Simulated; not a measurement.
Geometry relaxation, with input and output: LaZn (part 1 of 2)

The run: geometry relaxation of LaZn (slab, 4 atoms in the cell). Method and program: DFT PBEsol, scalar-relativistic, plane waves, PAW, no spin polarisation.

The input holds or restrains some coordinates. Forces given for the steps count only the free coordinates. It belongs to a series of runs on one base structure; here: clean slab, lower half held. Figures and captions count atoms from 1; the log counts them from 0 in places.

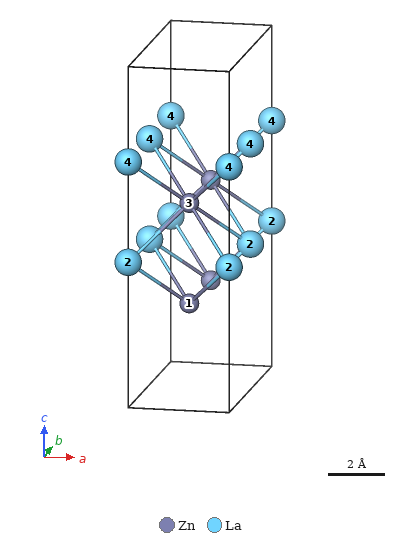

**Figure 1.** The starting structure (ball-and-stick view of the 1 × 2 repeat of the cell, with the vacuum cut short, seen slightly off an axis; atoms are numbered from 1 in the order of the input). An atom can appear more than once, as a periodic image. Near neighbours in the periodic cell (some may lie outside the picture): Zn has 4 La at 3.19 Å; La has 8 Zn at 3.19 Å; Zn has 8 La at 3.19 Å; La has 4 Zn at 3.19 Å.

Results in brief:

- outcome: converged under the restraints of the input
- electrons treated: 46
- free energy: −18883.4735 eV
- work function, top face: 3.02 eV
- work function, bottom face: 4.11 eV
- Fermi energy: 1.417 eV
- gap on the k-point mesh: none (metallic)
- final volume: 306.69 Å³
- work function (upper face): 3.02 eV
- largest force (length of the vector) at the end, held atoms and coordinates included: 0.071 eV/Å
- hardware: 4 threads of Arm Neoverse V1, 24 GiB of memory available, shared host
- wall time: 15 s (CPU time 59 s)
- peak memory: 0.63 GiB

Input:
```yaml
crystal:
  lattice:
    - [3.6891764196, 0.0, 0.0]
    - [0.0, 3.6891764196, 0.0]
    - [0.0, 0.0, 22.5337646294]
  atoms:
    - { symbol: Zn, position: [0.5, 0.5, 0.3772117149] }
    - { symbol: La, position: [0.0, 0.0, 0.4590705716] }
    - { symbol: Zn, position: [0.5, 0.5, 0.5409294284] }
    - { symbol: La, position: [0.0, 0.0, 0.6227882851] }
basis:
  ecutwfc: 420
kpoints:
  mp_grid: { grid: [8, 8, 1] }
hamiltonian:
  xc: pbesol
scf:
  occupations: { method: gaussian, width: 0.1 }
output:
  forces: true
  eigenvalues: true
relax:
  adjacent_minimum: "off"
  f_tol: 0.03
  max_steps: 70
  constraints: [{ sites: [0, 1] }]
efield:
  axis: 3
  dipole_correction: true
  ramp_width: 0.04
```

Command:
```bash
dft run input.yaml --threads 4 --pin off --max-ram 10240MiB --backend cpu --events-out ev --progress --plain --runs-dir out
```

The program's output:
```
Engine: dft, aarch64-unknown-linux-gnu
Pseudopotentials: kind: paw
Pseudopotential: Zn, paw, valence charge 12, recommended cutoff 420 eV (normal), Zn.paw
Pseudopotential: La, paw, valence charge 11, recommended cutoff 420 eV (normal), La.paw
Functional definition: PBEsol
  exchange = pbesol_x
  correlation = pbesol_c
Crystal: 4 atoms, lattice volume = 306.685 Å³
Basis set: ecut = 420 eV, 6019 PW (Γ), exchange–correlation on 50×50×320 points (8 copies of the dense FFT grid, shifted against one another)
Bands: 28, of which v1, the nominal top of the filled ones, is band 23 counted from 1 (22 counted from 0)
Symmetry: 8 space group operations
Space group: P4mm (ITA 99), of the structure as read, at distance tolerance 6.7e-5 Å
k-points: 15 of 64
Non-local potential: Zn, projectors of the file, l = 0: 2, l = 1: 2, l = 2: 3, l = 3: 1
Non-local potential: La, projectors of the file, l = 0: 3, l = 1: 2, l = 2: 2, l = 3: 3
PAW form: soft (Blöchl's): semilocal exchange-correlation on the pseudo side does not see the compensation charge
PAW frozen core: Zn, regenerated for the run's functional, and the local potential with it (the file was generated under x = pbe(κ = 0.804, μ = 0.2195149727645171), c = pbe(β = 0.06672455060314922))
PAW frozen core: La, regenerated for the run's functional, and the local potential with it (the file was generated under x = pbe(κ = 0.804, μ = 0.2195149727645171), c = pbe(β = 0.06672455060314922))
PAW one-centre angular grid: Zn, 590 points (default); XC on 64 Gauss nodes
PAW one-centre angular grid: La, 590 points (default); XC on 64 Gauss nodes
Initial density: superposition of atomic densities (neutral atoms: chi_scale 0, normalization atom), corrected by the library's trained network
Initial wavefunctions: pseudopotential atomic-orbital guess
Functional: x = pbesol(κ = 0.804, μ = 0.12345679012345678), c = pbesol(β = 0.046)
SCF iter   1: F=—  HF=-18883.538300 eV  |F-HF|=—  |Δ(HF+E_count)|=         —  Δρ=4.96e-3  dr2=3.09e0  ethr=1.77e-3  p=0.037 e·Å  D=2.17e-2 V/Å  ΔV_dip=-0.49 eV  dr2_dipole=1.47e0  V_vac-E_F(+/−)=3.30/3.78 eV  ⟨swp⟩=10.1  Hψ=2643  notcnv=0
efield: sawtooth ramp at fractional position 0.9800 (placed from the atoms, in the widest stretch of the axis that holds none; the zero of the levels goes with the place), width 0.0400; the density the first Hamiltonian is built on has a dipole p = 0.037 e·Å; the dipole correction subtracts the counter field D = 2.17e-2 V/Å, which shifts the + side's vacuum level by -0.49 eV against the − side's; the planar-averaged density in the ramp window peaks in size at 2.1e-5 e/Å³
preconditioner: auto → LDOS  [metal: Δε(μ)=0.079 eV  Ē_g=9.360 eV  σ=0.100 eV  W_gap=0.38  n_scr=42 (ndim 8)  ℏωp=13.7 eV  f_vac=0.566  D(μ)=4.98/eV (n_scr^D=16)  β→1.0]
SCF iter   2: F=—  HF=-18883.490403 eV  |F-HF|=—  |Δ(HF+E_count)|=   4.79e-2  Δρ=3.57e-3  dr2=1.17e0  ethr=1.77e-3  p=0.127 e·Å  D=7.51e-2 V/Å  ΔV_dip=-1.69 eV  dr2_dipole=5.31e-1  V_vac-E_F(+/−)=2.42/4.11 eV  ⟨swp⟩=3.8  Hψ=720  notcnv=0
SCF iter   3: F=—  HF=-18883.452519 eV  |F-HF|=—  |Δ(HF+E_count)|=   3.79e-2  Δρ=7.93e-4  dr2=8.64e-3  ethr=1.77e-3  p=0.093 e·Å  D=5.49e-2 V/Å  ΔV_dip=-1.24 eV  dr2_dipole=6.70e-4  V_vac-E_F(+/−)=2.82/4.05 eV  ⟨swp⟩=2.6  Hψ=488  notcnv=0
SCF iter   4: F=—  HF=-18883.453449 eV  |F-HF|=—  |Δ(HF+E_count)|=   9.31e-4  Δρ=3.47e-4  dr2=3.47e-3  ethr=1.88e-5  p=0.094 e·Å  D=5.55e-2 V/Å  ΔV_dip=-1.25 eV  dr2_dipole=4.10e-4  V_vac-E_F(+/−)=2.84/4.09 eV  ⟨swp⟩=2.6  Hψ=602  notcnv=0
SCF iter   5: F=—  HF=-18883.453457 eV  |F-HF|=—  |Δ(HF+E_count)|=   7.50e-6  Δρ=1.44e-4  dr2=2.18e-3  ethr=7.55e-6  p=0.094 e·Å  D=5.54e-2 V/Å  ΔV_dip=-1.25 eV  dr2_dipole=1.21e-3  V_vac-E_F(+/−)=2.87/4.11 eV  ⟨swp⟩=1.7  Hψ=453  notcnv=0
SCF iter   6: F=—  HF=-18883.453469 eV  |F-HF|=—  |Δ(HF+E_count)|=   1.22e-5  Δρ=1.72e-4  dr2=9.47e-5  ethr=4.74e-6  p=0.090 e·Å  D=5.32e-2 V/Å  ΔV_dip=-1.20 eV  dr2_dipole=1.22e-7  V_vac-E_F(+/−)=2.91/4.11 eV  ⟨swp⟩=1.1  Hψ=429  notcnv=0
SCF iter   7: F=—  HF=-18883.453466 eV  |F-HF|=—  |Δ(HF+E_count)|=   2.41e-6  Δρ=7.34e-5  dr2=1.41e-4  ethr=4.89e-8  p=0.089 e·Å  D=5.26e-2 V/Å  ΔV_dip=-1.18 eV  dr2_dipole=3.04e-5  V_vac-E_F(+/−)=2.93/4.11 eV  ⟨swp⟩=14.5  Hψ=2807  notcnv=0
SCF iter   8: F=—  HF=-18883.453471 eV  |F-HF|=—  |Δ(HF+E_count)|=   4.69e-6  Δρ=5.33e-5  dr2=9.63e-5  ethr=2.06e-7  p=0.088 e·Å  D=5.21e-2 V/Å  ΔV_dip=-1.17 eV  dr2_dipole=3.54e-5  V_vac-E_F(+/−)=2.94/4.11 eV  ⟨swp⟩=2.0  Hψ=602  notcnv=0
SCF iter   9: F=-18883.453467 eV  HF=-18883.453470 eV  |F-HF|=3.22e-6  |Δ(HF+E_count)|=   6.69e-7  Δρ=2.21e-5  dr2=3.57e-6  ethr=4.89e-8  p=0.088 e·Å  D=5.19e-2 V/Å  ΔV_dip=-1.17 eV  dr2_dipole=5.64e-7  V_vac-E_F(+/−)=2.94/4.11 eV  ⟨swp⟩=6.2  Hψ=1961  notcnv=0
SCF 1 converged in 9 iterations: F = -18883.453467 eV  dr2 = 3.57e-6
  greatest PAW one-centre occupation: 0.985 electrons in one spin orbital (limit 2), on the Zn atom at site 0 (counted from 0), in its partial waves of l = 2
relax step   1: F+E_penalty+E_count = -18883.45346723 eV  Δ(F+E_penalty+E_count) = +0.000e0 eV  max|allowed force component| = 2.613e-1 eV/Å  Δτ_max = 0.0000 Å  (9 SCF iters, dr2 threshold 2.25e-5 eV, accepted)
Initial density: handed on by an earlier stage of this run
Initial wavefunctions: those handed on with the density
iter 1 solved again at ethr=4.87e-4 eV; its pass at ethr=3.10e-3 eV (dr2=2.24e-1 eV) is discarded
SCF iter   1: F=—  HF=-18883.489331 eV  |F-HF|=—  |Δ(HF+E_count)|=         —  Δρ=2.69e-3  dr2=2.18e-1  ethr=4.87e-4  p=0.088 e·Å  D=5.19e-2 V/Å  ΔV_dip=-1.17 eV  dr2_dipole=4.52e-2  V_vac-E_F(+/−)=2.95/4.12 eV  ⟨swp⟩=1.9  Hψ=1653  notcnv=0
efield: sawtooth ramp at fractional position 0.9800 (handed on by an earlier solve), width 0.0400; the density the first Hamiltonian is built on has a dipole p = 0.088 e·Å; the dipole correction subtracts the counter field D = 5.19e-2 V/Å, which shifts the + side's vacuum level by -1.17 eV against the − side's; the planar-averaged density in the ramp window peaks in size at 3.2e-6 e/Å³
preconditioner: auto → LDOS  [metal: Δε(μ)=0.083 eV  Ē_g=9.317 eV  σ=0.100 eV  W_gap=0.42  n_scr=42 (ndim 8)  ℏωp=13.7 eV  f_vac=0.577  D(μ)=6.42/eV (n_scr^D=40)  β→1.0]
SCF iter   2: F=—  HF=-18883.476018 eV  |F-HF|=—  |Δ(HF+E_count)|=   1.33e-2  Δρ=1.78e-3  dr2=4.65e-2  ethr=4.74e-4  p=0.096 e·Å  D=5.69e-2 V/Å  ΔV_dip=-1.28 eV  dr2_dipole=9.82e-3  V_vac-E_F(+/−)=2.84/4.13 eV  ⟨swp⟩=4.1  Hψ=624  notcnv=0
SCF iter   3: F=—  HF=-18883.471495 eV  |F-HF|=—  |Δ(HF+E_count)|=   4.52e-3  Δρ=8.52e-4  dr2=5.89e-3  ethr=1.01e-4  p=0.091 e·Å  D=5.38e-2 V/Å  ΔV_dip=-1.21 eV  dr2_dipole=1.38e-3  V_vac-E_F(+/−)=2.91/4.12 eV  ⟨swp⟩=3.8  Hψ=925  notcnv=0
SCF iter   4: F=—  HF=-18883.470980 eV  |F-HF|=—  |Δ(HF+E_count)|=   5.15e-4  Δρ=4.94e-4  dr2=1.49e-3  ethr=1.28e-5  p=0.090 e·Å  D=5.34e-2 V/Å  ΔV_dip=-1.20 eV  dr2_dipole=6.05e-4  V_vac-E_F(+/−)=2.92/4.12 eV  ⟨swp⟩=2.1  Hψ=711  notcnv=0
SCF iter   5: F=—  HF=-18883.470766 eV  |F-HF|=—  |Δ(HF+E_count)|=   2.14e-4  Δρ=3.51e-4  dr2=5.27e-4  ethr=3.23e-6  p=0.089 e·Å  D=5.24e-2 V/Å  ΔV_dip=-1.18 eV  dr2_dipole=2.13e-4  V_vac-E_F(+/−)=2.94/4.12 eV  ⟨swp⟩=2.1  Hψ=677  notcnv=0
SCF iter   6: F=—  HF=-18883.470646 eV  |F-HF|=—  |Δ(HF+E_count)|=   1.21e-4  Δρ=5.05e-5  dr2=2.81e-5  ethr=1.15e-6  p=0.087 e·Å  D=5.12e-2 V/Å  ΔV_dip=-1.15 eV  dr2_dipole=5.50e-6  V_vac-E_F(+/−)=2.97/4.12 eV  ⟨swp⟩=2.1  Hψ=681  notcnv=0
SCF iter   7: F=—  HF=-18883.470663 eV  |F-HF|=—  |Δ(HF+E_count)|=   1.73e-5  Δρ=3.53e-5  dr2=1.77e-5  ethr=6.11e-8  p=0.085 e·Å  D=5.04e-2 V/Å  ΔV_dip=-1.14 eV  dr2_dipole=2.91e-7  V_vac-E_F(+/−)=2.98/4.12 eV  ⟨swp⟩=2.3  Hψ=754  notcnv=0
SCF iter   8: F=—  HF=-18883.470666 eV  |F-HF|=—  |Δ(HF+E_count)|=   2.80e-6  Δρ=1.94e-5  dr2=6.00e-6  ethr=3.85e-8  p=0.085 e·Å  D=5.00e-2 V/Å  ΔV_dip=-1.13 eV  dr2_dipole=7.75e-7  V_vac-E_F(+/−)=2.99/4.12 eV  ⟨swp⟩=3.1  Hψ=783  notcnv=0
SCF iter   9: F=-18883.470666 eV  HF=-18883.470667 eV  |F-HF|=9.43e-7  |Δ(HF+E_count)|=   6.15e-7  Δρ=1.40e-5  dr2=9.51e-7  ethr=9.28e-9  p=0.084 e·Å  D=4.98e-2 V/Å  ΔV_dip=-1.12 eV  dr2_dipole=1.32e-7  V_vac-E_F(+/−)=3.00/4.12 eV  ⟨swp⟩=10.7  Hψ=2229  notcnv=0
SCF 2 converged in 9 iterations: F = -18883.470666 eV  dr2 = 9.51e-7
relax step   2: F+E_penalty+E_count = -18883.47066562 eV  Δ(F+E_penalty+E_count) = -1.720e-2 eV  max|allowed force component| = 1.084e-1 eV/Å  Δτ_max = 0.0993 Å  (9 SCF iters, dr2 threshold 4.27e-6 eV, accepted)
```
